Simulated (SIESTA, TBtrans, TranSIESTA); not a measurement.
# Transport through 5 atomic layers of Ge(001), Ge-terminated, between Au(100) leads (relaxed at zero bias, lead layers held), part 4 of 5

Aim: how much does the transmission of 5 atomic layers of Ge(001), Ge-terminated, between Au(100) leads (relaxed at zero bias, lead layers held) hang on the level of theory, and what does each level cost? The current runs along the third cell vector; the first and last atoms are layers of the leads.

SIESTA 5.4.2, TranSIESTA 5.4.2 and TBtrans 5.4.2; PBE, numerical atomic orbitals (DZP), PseudoDojo norm-conserving files converted to PSML; other levels are named step by step (the session's first sound run).

So far. Step 3 (One principal layer of the lead): SIESTA lists orbital radii in bohr. The longest on the lead's atoms, 6.13 bohr, is 3.24 Å, so two such orbitals overlap up to 6.49 Å; the nearest atoms of layers two apart are 10.63 Å apart. The projectors of the pseudopotentials let the Hamiltonian reach a little farther than the overlap. Step 4 (The junction at zero bias, case PBE, DZP): The open region is not held to a fixed charge; it ends 0.062 electron over neutrality, which can shift levels.

## Step 5: Transmission at zero bias, case PBE, DZP

This step: PBE, numerical atomic orbitals (DZP), PseudoDojo norm-conserving files converted to PSML; open system by non-equilibrium Green functions (TBtrans 5.4.2).

T(E) comes from the Green function of the saved Hamiltonian with both leads attached, energy by energy.

File TBT.fdf:

```
TS.Voltage 0 eV
%block TBT.k
  12 0 0 0.0
  0 12 0 0.0
  0 0 1 0.0
%endblock TBT.k
%block TBT.Contour.line
  from -1.02 eV to 1.02 eV
  delta 0.04 eV
  method mid-rule
%endblock TBT.Contour.line
TBT.T.Bulk true
TBT.DOS.Gf true
TBT.T.Eig 0
TBT.Elecs.Eta 0.0001 eV
%include DEV.fdf
```

The run is started by

```console
$ OMP_NUM_THREADS=1 mpirun -n 4 tbtrans TBT.fdf > dzp.tbt0.out
```

Output:

```text
[set-up: chosen lines alone; mixer, timer, moment and ruler lines and repeats of a warning are left out throughout]
                           *  WELCOME TO TBtrans  *
reinit: Reading from file TBT.fdf
reinit: System Label: DEV
tbt: Number of transport k-points = 74
tbt: Electronic temperature (reference)             =  300.0000 K
tbt: No applied bias
tbt:           >> Electrodes <<
tbt: >> Left
tbt:   Chemical shift                               =    0.000000 eV
tbt:   Electronic temperature                       =  300.000000 K
tbt:   Electrode self-energy imaginary Eta          =  0.1000E-03 eV
tbt: >> Right
tbt:   Chemical shift                               =    0.000000 eV
tbt:   Electronic temperature                       =  300.000000 K
tbt:   Electrode self-energy imaginary Eta          =  0.1000E-03 eV
ts:              >> TBtrans contour <<
 Left principal cell is perfect!
 Right principal cell is perfect!
Region (15): [A]-device
  [ 9 -- 23 ]
  [ 1 -- 8 ]
  [ 9 -- 14 ]
  [ 24 -- 31 ]
  [ 17 -- 23 ]
Region (3): [TRI] device region
tbt: [memory] sum of electrode and sparse: 9.768 MB
tbt: Estimated file size of DEV.TBT.nc: 8.460 MB
[...]
Currents (ensure entire Fermi function window):
Left -> Right, V [V] / I [A]:  0.00000     V /  0.00000     A
Left -> Right, V [V] / P [W]:  0.00000     V /  0.00000     W
```

Run time: 6.5 min. Hardware: 4 MPI ranks of Arm Neoverse V1, shared host; peak memory 0.22 GiB.

Numbers from this step:

- transmission at the Fermi level: 0.6320
- open channels of the lead: 1.923
- conductance: 0.6304 G₀
- conductance per area: 2.81e14 S/m²

One spin. Table of transmission by energy, zero at the Fermi level:

| energy (eV) | transmission |
| --- | --- |
| -1.000 | 0.567 |
| -0.920 | 0.590 |
| -0.840 | 0.576 |
| -0.680 | 0.506 |
| -0.520 | 0.583 |
| -0.400 | 0.619 |
| -0.280 | 0.667 |
| -0.240 | 0.653 |
| -0.080 | 0.630 |
| 0.000 | 0.632 |
| 0.080 | 0.623 |
| 0.240 | 0.662 |
| 0.400 | 0.689 |
| 0.520 | 0.694 |
| 0.680 | 0.749 |
| 0.800 | 0.770 |
| 0.840 | 0.770 |
| 1.000 | 0.741 |

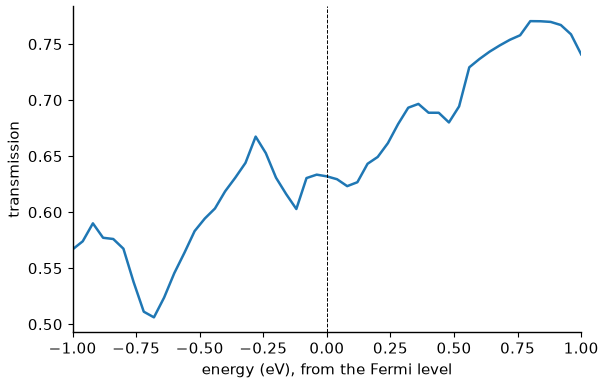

Transmission, plotted against energy.

At the mean Fermi level; k in fractions of b1, b2. Transmission by k, the first 40 of 74 rows:

| k1 | k2 | weight | t |
| --- | --- | --- | --- |
| -0.4167 | 0 | 0.01389 | 1.617 |
| -0.3333 | 0 | 0.01389 | 1.425 |
| -0.25 | 0 | 0.01389 | 1.218 |
| -0.1667 | 0 | 0.01389 | 1.085 |
| -0.08333 | 0 | 0.01389 | 0.4559 |
| 0 | 0 | 0.006944 | 0.3647 |
| 0.5 | 0 | 0.006944 | 1.727 |
| -0.4167 | 0.08333 | 0.01389 | 1.126 |
| -0.3333 | 0.08333 | 0.01389 | 1.19 |
| -0.25 | 0.08333 | 0.01389 | 1.258 |
| -0.1667 | 0.08333 | 0.01389 | 0.7827 |
| -0.08333 | 0.08333 | 0.01389 | 0.9892 |
| 0 | 0.08333 | 0.01389 | 0.4249 |
| 0.08333 | 0.08333 | 0.01389 | 0.9892 |
| 0.1667 | 0.08333 | 0.01389 | 0.7827 |
| 0.25 | 0.08333 | 0.01389 | 1.258 |
| 0.3333 | 0.08333 | 0.01389 | 1.19 |
| 0.4167 | 0.08333 | 0.01389 | 1.126 |
| 0.5 | 0.08333 | 0.01389 | 1.163 |
| -0.4167 | 0.1667 | 0.01389 | 0.3051 |
| -0.3333 | 0.1667 | 0.01389 | 0.4225 |
| -0.25 | 0.1667 | 0.01389 | 0.3608 |
| -0.1667 | 0.1667 | 0.01389 | 0.4292 |
| -0.08333 | 0.1667 | 0.01389 | 0.8828 |
| 0 | 0.1667 | 0.01389 | 1.016 |
| 0.08333 | 0.1667 | 0.01389 | 0.8828 |
| 0.1667 | 0.1667 | 0.01389 | 0.4292 |
| 0.25 | 0.1667 | 0.01389 | 0.3608 |
| 0.3333 | 0.1667 | 0.01389 | 0.4225 |
| 0.4167 | 0.1667 | 0.01389 | 0.3051 |
| 0.5 | 0.1667 | 0.01389 | 0.2867 |
| -0.4167 | 0.25 | 0.01389 | 0.372 |
| -0.3333 | 0.25 | 0.01389 | 0.1896 |
| -0.25 | 0.25 | 0.01389 | 4.38e-4 |
| -0.1667 | 0.25 | 0.01389 | 0.2974 |
| -0.08333 | 0.25 | 0.01389 | 1.197 |
| 0 | 0.25 | 0.01389 | 1.222 |
| 0.08333 | 0.25 | 0.01389 | 1.197 |
| 0.1667 | 0.25 | 0.01389 | 0.2974 |
| 0.25 | 0.25 | 0.01389 | 4.38e-4 |

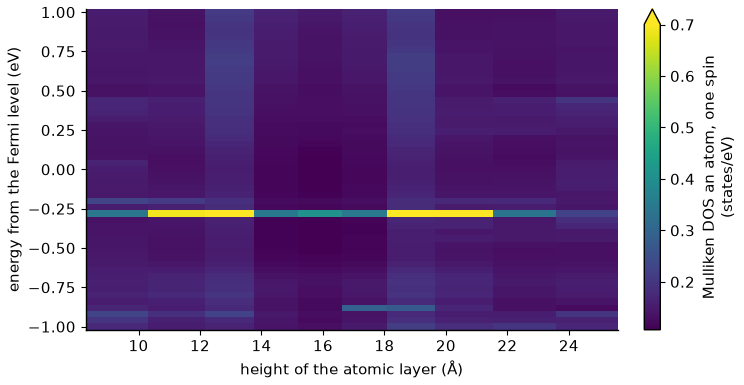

Mulliken DOS an atom, one spin over height of the atomic layer and energy from the Fermi level.

One spin. Open channels of the lead against energy, zero at the Fermi level:

| energy (eV) | open channels of the lead |
| --- | --- |
| -1.000 | 1.62 |
| -0.800 | 1.62 |
| -0.600 | 1.70 |
| -0.400 | 1.78 |
| -0.200 | 1.81 |
| 0.000 | 1.92 |
| 0.200 | 1.92 |
| 0.400 | 1.98 |
| 0.600 | 1.98 |
| 0.800 | 2.06 |
| 1.000 | 2.15 |

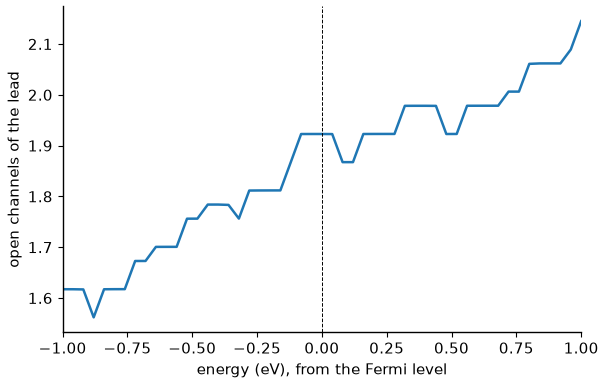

Open channels of the lead against energy.

One spin; device region. Table of density of states, device by energy, zero at the Fermi level; read off at these points:

| energy (eV) | density of states, device (states/eV) |
| --- | --- |
| -1.000 | 2.53 |
| -0.920 | 2.65 |
| -0.880 | 2.48 |
| -0.760 | 2.37 |
| -0.640 | 2.21 |
| -0.520 | 1.98 |
| -0.400 | 2.06 |
| -0.280 | 7.75 |
| -0.160 | 2.11 |
| -0.040 | 2.06 |
| 0.000 | 2.05 |
| 0.040 | 2.06 |
| 0.160 | 2.06 |
| 0.280 | 2.22 |
| 0.400 | 2.38 |
| 0.440 | 2.47 |
| 0.520 | 2.15 |
| 0.640 | 2.24 |
| 0.760 | 2.24 |
| 0.880 | 2.22 |
| 1.000 | 2.30 |

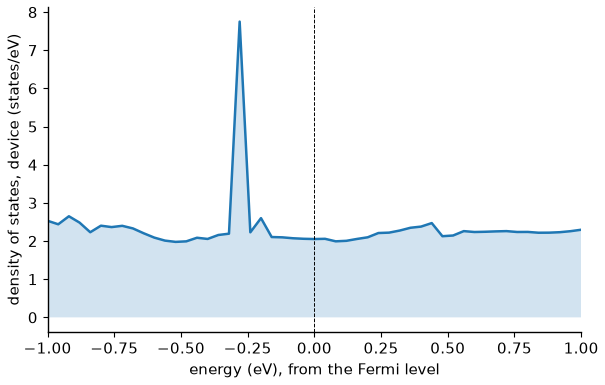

Density of states, device against energy.

The conductance is 0.630 G0. By hand: With G0 = 2e²/h = 77.48 µS, G = 0.630 × 77.48 µS = 48.8 µS, a resistance of 20.5 kΩ a cell. Per area that is a resistance of 0.00356 Ω µm², or 2.39 fΩ m² once the contact resistance of the lead's 1.916 channels (thermal mean) is taken off.

## Step 6: The junction at zero bias, case functional LDA

This step: LDA, numerical atomic orbitals (DZP), PseudoDojo norm-conserving files converted to PSML; open system by non-equilibrium Green functions (TranSIESTA 5.4.2).

Changed here: functional LDA. The functional moves the levels of the channel against the Fermi level. The electrode was run again at this level first.

File DEV.fdf:

```
SystemLabel DEV
NumberOfAtoms 31
NumberOfSpecies 2
%block ChemicalSpeciesLabel
  1 79 Au
  2 32 Ge
%endblock ChemicalSpeciesLabel
LatticeConstant 1.0 Ang
%block LatticeVectors
  4.170000 0.000000 0.000000
  0.000000 4.170000 0.000000
  0.000000 0.000000 33.895206
%endblock LatticeVectors
AtomicCoordinatesFormat Ang
%block AtomicCoordinatesAndAtomicSpecies
  0.000000 0.000000 1.042500 1
  2.085000 2.085000 1.042500 1
  2.085000 0.000000 3.127500 1
  0.000000 2.085000 3.127500 1
  0.000000 0.000000 5.212500 1
  2.085000 2.085000 5.212500 1
  2.085000 0.000000 7.297500 1
  0.000000 2.085000 7.297500 1
  -0.000000 -0.000000 9.309218 1
  2.085000 2.085000 9.289566 1
  2.085000 0.000000 11.233937 1
  -0.000000 2.085000 11.454477 1
  0.000000 0.000000 13.006422 2
  2.085000 -0.000000 14.480482 2
  2.085000 2.085000 15.906889 2
  0.000000 2.085000 17.335949 2
  0.000000 0.000000 18.818758 2
  2.085000 0.000000 20.378970 1
  -0.000000 2.085000 20.611392 1
  0.000000 0.000000 22.548599 1
  2.085000 2.085000 22.572477 1
  2.085000 -0.000000 24.578818 1
  -0.000000 2.085000 24.578402 1
  0.000000 0.000000 26.597706 1
  2.085000 2.085000 26.597706 1
  2.085000 0.000000 28.682706 1
  0.000000 2.085000 28.682706 1
  0.000000 0.000000 30.767706 1
  2.085000 2.085000 30.767706 1
  2.085000 0.000000 32.852706 1
  0.000000 2.085000 32.852706 1
%endblock AtomicCoordinatesAndAtomicSpecies
XC.Functional LDA
XC.Authors PW92
PAO.BasisSize DZP
PAO.EnergyShift 0.01 Ry
PAO.SplitNorm 0.15
Mesh.Cutoff 300 Ry
ElectronicTemperature 300 K
Spin non-polarized
MaxSCFIterations 200
SCF.MustConverge true
SCF.DM.Tolerance 0.002
SCF.H.Tolerance 0.03 eV
TS.SCF.DM.Tolerance 0.0001
TS.SCF.H.Tolerance 2.205e-04 Ry
SCF.Mixer.Method Pulay
SCF.Mixer.Weight 0.05
SCF.Mixer.History 10
WriteMullikenPop 1
%block kgrid.MonkhorstPack
  6 0 0 0.0
  0 6 0 0.0
  0 0 2 0.0
%endblock kgrid.MonkhorstPack
%block TS.Elecs
  Left
  Right
%endblock TS.Elecs
%block TS.Elec.Left
  HS ELEC.TSHS
  DM-init bulk
  chemical-potential Left
  semi-inf-direction -A3
  electrode-position 1
  bulk true
  Eta 0.0001 eV
  Out-of-core true
  tbt.Out-of-core false
%endblock TS.Elec.Left
%block TS.Elec.Right
  HS ELEC.TSHS
  DM-init bulk
  chemical-potential Right
  semi-inf-direction +A3
  electrode-position end -1
  bulk true
  Eta 0.0001 eV
  Out-of-core true
  tbt.Out-of-core false
%endblock TS.Elec.Right
%block TS.ChemPots
  Left
  Right
%endblock TS.ChemPots
%block TS.ChemPot.Left
  mu V/2
  contour.eq
    begin
      C-Left
      T-Left
    end
%endblock TS.ChemPot.Left
%block TS.Contour.C-Left
  part circle
  from -130.0 eV + V/2 to -10 kT + V/2
  points 40
  method g-legendre
%endblock TS.Contour.C-Left
%block TS.Contour.T-Left
  part tail
  from prev to inf
  points 10
  method g-fermi
%endblock TS.Contour.T-Left
%block TS.ChemPot.Right
  mu -V/2
  contour.eq
    begin
      C-Right
      T-Right
    end
%endblock TS.ChemPot.Right
%block TS.Contour.C-Right
  part circle
  from -130.0 eV - V/2 to -10 kT - V/2
  points 40
  method g-legendre
%endblock TS.Contour.C-Right
%block TS.Contour.T-Right
  part tail
  from prev to inf
  points 10
  method g-fermi
%endblock TS.Contour.T-Right
TS.Elecs.Neglect.Principal true
TS.Contours.Eq.Pole 2.5 eV
%block TS.Contours.nEq
  neq
%endblock TS.Contours.nEq
%block TS.Contour.nEq.neq
  part line
  from -|V|/2 - 5 kT to |V|/2 + 5 kT
  delta 0.02 eV
  method mid-rule
%endblock TS.Contour.nEq.neq
Diag.ParallelOverK true
SaveElectrostaticPotential true
DM.UseSaveDM true
SolutionMethod transiesta
TS.Voltage 0 eV
TS.SCF.dQ.Converge false
TS.Contours.nEq.Eta 0.005 eV
```

The run is started by

```console
$ OMP_NUM_THREADS=1 mpirun -n 4 siesta DEV.fdf > lda.scf0.out
```

Output:

```text
[...]
initatomlists: Number of atoms, orbitals, and projectors:     31   584   740
siesta: k-grid: Number of k-points = 46
ts: Voltage                                         =    0.0000 Volts
Attempting to read DM, EDM from TSDE file... Failed...
Attempting to read DM from file... Failed...
InitMesh: MESH = 48 x 48 x 360 = 829440
[...]
iscf     Eharris(eV)        E_KS(eV)     FreeEng(eV)     dDmax    Ef(eV) dHmax(eV)
[...]
ts-scf:   13  -135904.002861  -135903.221076  -135903.221076  0.013362 -2.686893  0.127575
[...]
ts-scf:   15  -135903.368432  -135903.343536  -135903.343536  0.000516 -2.686893  0.004905
ts-q:   258.817   150.816     1.212   150.816     1.216  0.615E-01
ts-scf:   16  -135903.335400  -135903.339498  -135903.339498  0.000061 -2.686893  0.001465
[...]
SCF Convergence by DM+H criterion
max |DM_out - DM_in|         :     0.0000609953
max |H_out - H_in|      (eV) :     0.0014652581
     Q(TS) - Q(dev)          :     0.0614718218
SCF cycle converged after 16 iterations
Total charge                  [Q]  :    564.06147
Excess charge                [dQ]  :  6.14718E-02
siesta:         Total = -116494.453741
siesta:         Fermi =      -2.686893
Job completed
```

Run time: 6.9 min. Hardware: 4 MPI ranks; peak memory 1.2 GiB.

The open region is not held to a fixed charge; it ends 0.061 electron over neutrality, which can shift levels. The largest force on an atom between the electrode layers and over 3 Å from them is 0.43 eV/Å.

## Step 7: Transmission at zero bias, case functional LDA

This step: LDA, numerical atomic orbitals (DZP), PseudoDojo norm-conserving files converted to PSML; open system by non-equilibrium Green functions (TBtrans 5.4.2).

TBT.fdf is that of step 5.

The run is started by

```console
$ OMP_NUM_THREADS=1 mpirun -n 4 tbtrans TBT.fdf > lda.tbt0.out
```

Output:

```text
[set-up: chosen lines alone; mixer, timer, moment and ruler lines and repeats of a warning are left out throughout]
                           *  WELCOME TO TBtrans  *
reinit: Reading from file TBT.fdf
reinit: System Label: DEV
tbt: Number of transport k-points = 74
tbt: Electronic temperature (reference)             =  300.0000 K
tbt: No applied bias
tbt:           >> Electrodes <<
tbt: >> Left
tbt:   Chemical shift                               =    0.000000 eV
tbt:   Electronic temperature                       =  300.000000 K
[...]
tbt:   Electronic temperature                       =  300.000000 K
tbt:   Electrode self-energy imaginary Eta          =  0.1000E-03 eV
ts:              >> TBtrans contour <<
 Left principal cell is perfect!
 Right principal cell is perfect!
Region (15): [A]-device
  [ 9 -- 23 ]
  [ 1 -- 8 ]
  [ 9 -- 14 ]
  [ 24 -- 31 ]
  [ 17 -- 23 ]
Region (3): [TRI] device region
tbt: [memory] sum of electrode and sparse: 9.699 MB
tbt: Estimated file size of DEV.TBT.nc: 8.460 MB
[...]
Currents (ensure entire Fermi function window):
Left -> Right, V [V] / I [A]:  0.00000     V /  0.00000     A
Left -> Right, V [V] / P [W]:  0.00000     V /  0.00000     W
```

Elapsed: 6.5 min, on 4 MPI ranks; peak memory 0.22 GiB.

One spin. Table of transmission by energy, zero at the Fermi level:

| energy (eV) | transmission |
| --- | --- |
| -1.000 | 0.550 |
| -0.920 | 0.603 |
| -0.800 | 0.590 |
| -0.600 | 0.560 |
| -0.400 | 0.632 |
| -0.240 | 0.662 |
| -0.200 | 0.640 |
| 0.000 | 0.651 |
| 0.200 | 0.661 |
| 0.400 | 0.697 |
| 0.600 | 0.749 |
| 0.800 | 0.780 |
| 1.000 | 0.753 |

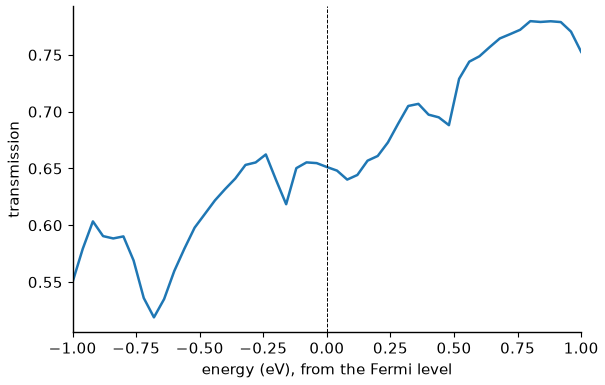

Transmission, plotted against energy.

The conductance is 0.651 G0, 3.2 % over that of the case PBE, DZP. Per area that is a resistance of 0.00345 Ω µm², or 2.27 fΩ m² once the contact resistance of the lead's 1.908 channels (thermal mean) is taken off.

## Step 8: Self-consistent junction, 0 V, case basis TZP

This step: PBE, numerical atomic orbitals (TZP), PseudoDojo norm-conserving files converted to PSML; open system by non-equilibrium Green functions (TranSIESTA 5.4.2).

Changed here: basis TZP. A smaller basis is cheaper as a rule and a larger one more complete; the conductance shows what that is worth. The electrode was run again at this level first.

Changes to DEV.fdf since step 6:

```diff
@@ -47,5 +47,5 @@
 %endblock AtomicCoordinatesAndAtomicSpecies
-XC.Functional LDA
-XC.Authors PW92
-PAO.BasisSize DZP
+XC.Functional GGA
+XC.Authors PBE
+PAO.BasisSize TZP
 PAO.EnergyShift 0.01 Ry
```

The run is started by

```console
$ OMP_NUM_THREADS=1 mpirun -n 4 siesta DEV.fdf > tzp.scf0.out
```

Output:

```text
[...]
initatomlists: Number of atoms, orbitals, and projectors:     31   760   740
siesta: k-grid: Number of k-points = 46
ts: Voltage                                         =    0.0000 Volts
Attempting to read DM, EDM from TSDE file... Failed...
Attempting to read DM from file... Failed...
InitMesh: MESH = 48 x 48 x 360 = 829440
[...]
iscf     Eharris(eV)        E_KS(eV)     FreeEng(eV)     dDmax    Ef(eV) dHmax(eV)
[...]
ts-scf:   19  -136512.313822  -136512.271477  -136512.271477  0.000495 -2.270127  0.005842
[...]
ts-scf:   21  -136512.248105  -136512.260176  -136512.260176  0.000133 -2.270127  0.002524
ts-q:   258.791   150.722     1.262   150.722     1.280  0.553E-01
ts-scf:   22  -136512.266816  -136512.263476  -136512.263476  0.000048 -2.270127  0.000461
[...]
SCF Convergence by DM+H criterion
max |DM_out - DM_in|         :     0.0000483355
max |H_out - H_in|      (eV) :     0.0004611279
     Q(TS) - Q(dev)          :     0.0552562323
SCF cycle converged after 22 iterations
Total charge                  [Q]  :    564.05526
Excess charge                [dQ]  :  5.52562E-02
siesta:         Total = -116964.789778
siesta:         Fermi =      -2.270127
Job completed
```

The job ended after 17 min (4 MPI ranks; peak memory 1.5 GiB).

The open region is not held to a fixed charge; it ends 0.055 electron over neutrality, which can shift levels.

## Step 9: Transmission at zero bias, case basis TZP

This step: PBE, numerical atomic orbitals (TZP), PseudoDojo norm-conserving files converted to PSML; open system by non-equilibrium Green functions (TBtrans 5.4.2).

TBT.fdf is that of step 7.

The run is started by

```console
$ OMP_NUM_THREADS=1 mpirun -n 4 tbtrans TBT.fdf > tzp.tbt0.out
```

Output:

```text
[set-up: chosen lines alone; mixer, timer, moment and ruler lines and repeats of a warning are left out throughout]
                           *  WELCOME TO TBtrans  *
reinit: Reading from file TBT.fdf
reinit: System Label: DEV
tbt: Number of transport k-points = 74
tbt: Electronic temperature (reference)             =  300.0000 K
tbt: No applied bias
tbt:           >> Electrodes <<
tbt: >> Left
tbt:   Chemical shift                               =    0.000000 eV
tbt:   Electronic temperature                       =  300.000000 K
[...]
tbt:   Electronic temperature                       =  300.000000 K
tbt:   Electrode self-energy imaginary Eta          =  0.1000E-03 eV
ts:              >> TBtrans contour <<
 Left principal cell is perfect!
 Right principal cell is perfect!
Region (15): [A]-device
  [ 9 -- 23 ]
  [ 1 -- 8 ]
  [ 9 -- 14 ]
  [ 24 -- 31 ]
  [ 17 -- 23 ]
Region (3): [TRI] device region
tbt: [memory] sum of electrode and sparse: 15.887 MB
tbt: Estimated file size of DEV.TBT.nc: 10.995 MB
[...]
Currents (ensure entire Fermi function window):
Left -> Right, V [V] / I [A]:  0.00000     V /  0.00000     A
Left -> Right, V [V] / P [W]:  0.00000     V /  0.00000     W
```

Wall time 14 min (4 MPI ranks); peak memory 0.26 GiB.

One spin. The transmission by energy, zero at the Fermi level:

| energy (eV) | transmission |
| --- | --- |
| -1.000 | 0.562 |
| -0.920 | 0.599 |
| -0.840 | 0.577 |
| -0.680 | 0.510 |
| -0.520 | 0.591 |
| -0.400 | 0.626 |
| -0.280 | 0.670 |
| -0.240 | 0.653 |
| -0.080 | 0.644 |
| 0.000 | 0.639 |
| 0.080 | 0.629 |
| 0.240 | 0.666 |
| 0.400 | 0.687 |
| 0.520 | 0.722 |
| 0.680 | 0.755 |
| 0.800 | 0.773 |
| 0.840 | 0.771 |
| 1.000 | 0.743 |

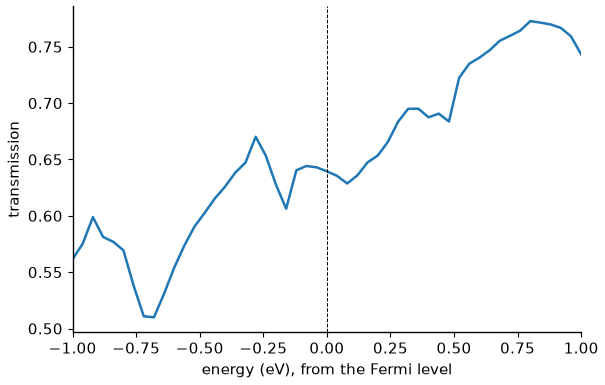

Transmission, plotted against energy.

The conductance is 0.639 G0, 1.3 % over that of the case PBE, DZP. Per area that is a resistance of 0.00351 Ω µm², or 2.34 fΩ m² once the contact resistance of the lead's 1.917 channels (thermal mean) is taken off.

## Step 10: Self-consistent junction, 0 V, case two zetas on s and p semicore shells

This step: PBE, numerical atomic orbitals (DZP), PseudoDojo norm-conserving files converted to PSML; open system by non-equilibrium Green functions (TranSIESTA 5.4.2).

Changed here: two zetas on s and p semicore shells. A second zeta on the semicore shells lowers the energy and can shift d bands. The electrode was run again at this level first.

Changes to DEV.fdf since step 8:

```diff
@@ -49,3 +49,3 @@
 XC.Authors PBE
-PAO.BasisSize TZP
+PAO.BasisSize DZP
 PAO.EnergyShift 0.01 Ry
@@ -65,2 +65,13 @@
 WriteMullikenPop 1
+%block PAO.Basis
+Au 4
+  n=5 0 2
+    0.0 0.0
+  n=6 0 2 P 1
+    0.0 0.0
+  n=5 1 2
+    0.0 0.0
+  n=5 2 2
+    0.0 0.0
+%endblock PAO.Basis
 %block kgrid.MonkhorstPack
```

The run is started by

```console
$ OMP_NUM_THREADS=1 mpirun -n 4 siesta DEV.fdf > semicore.scf0.out
```

Output:

```text
[...]
initatomlists: Number of atoms, orbitals, and projectors:     31   688   740
siesta: k-grid: Number of k-points = 46
ts: Voltage                                         =    0.0000 Volts
Attempting to read DM, EDM from TSDE file... Failed...
Attempting to read DM from file... Failed...
InitMesh: MESH = 48 x 48 x 360 = 829440
[...]
iscf     Eharris(eV)        E_KS(eV)     FreeEng(eV)     dDmax    Ef(eV) dHmax(eV)
[...]
ts-scf:   18  -136576.817905  -136576.740744  -136576.740744  0.000858 -2.201957  0.007623
[...]
ts-scf:   20  -136576.750309  -136576.738903  -136576.738903  0.000114 -2.201957  0.005296
ts-q:   259.129   151.154     0.888   151.154     0.892  0.635E-01
ts-scf:   21  -136576.727935  -136576.733443  -136576.733443  0.000084 -2.201957  0.000483
[...]
SCF Convergence by DM+H criterion
max |DM_out - DM_in|         :     0.0000841016
max |H_out - H_in|      (eV) :     0.0004830350
     Q(TS) - Q(dev)          :     0.0634715521
SCF cycle converged after 21 iterations
Total charge                  [Q]  :    564.06347
Excess charge                [dQ]  :  6.34716E-02
siesta:         Total = -116968.608607
siesta:         Fermi =      -2.201957
Job completed
```

Elapsed: 12 min, on 4 MPI ranks; peak memory 1.3 GiB.

The open region is not held to a fixed charge; it ends 0.064 electron over neutrality, which can shift levels.

(Part 4 of 5 ends here.)

[Logs are printed without paths, hosts, clocks, repeated set-up lines and the standing remarks that a program may print on its own settings, such as how far it seeks lower states.]

[Hosts, paths, dates, database ids (printed as entryN), source tags and the programs' standing remarks are cut or masked in the printed files.]

[The hand estimate by Mott's formula is printed only where it lies within 25 % of the full integral.]
